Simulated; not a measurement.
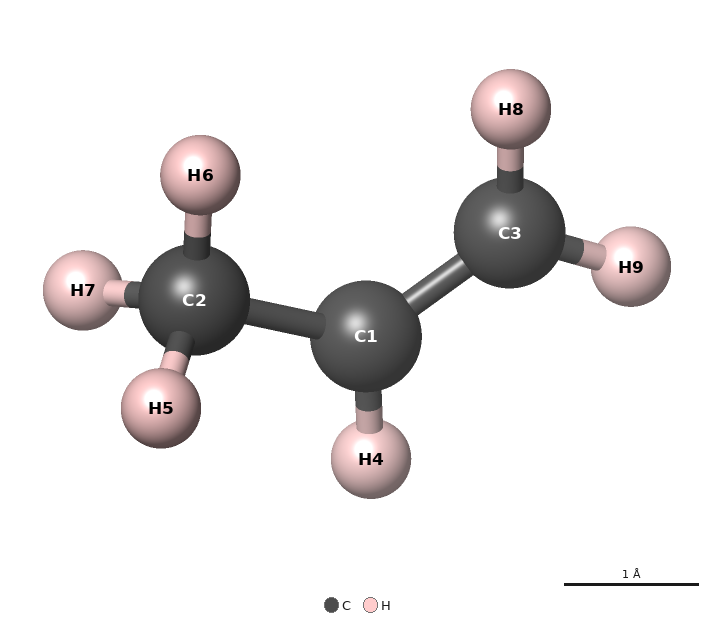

Numbered structure. The computed structure is the end point of a PBE0-D4/def2-TZVP optimisation.

Q: What is the geometry at C1?

A: C1 has 3 neighbours (C2 at 1.49, C3 at 1.33, H4 at 1.09 Å); the arrangement is trigonal planar.

Q: What is the geometry at C3?

A: C3 has 3 neighbours (C1 at 1.33, H8 at 1.09, H9 at 1.08 Å); the arrangement is trigonal planar.

Q: Describe the coordination of atom 2.

A: C2 has 4 neighbours (C1 at 1.49, H5 at 1.09, H6 at 1.09, H7 at 1.09 Å); the arrangement is tetrahedral.

Timing: a run of the PBE0-D4/def2-TZVP relaxation behind this (9 atoms in its input) took 4.7 s of wall time on 4 threads of Arm Neoverse V2. The host was shared with other jobs. The program was a development build.
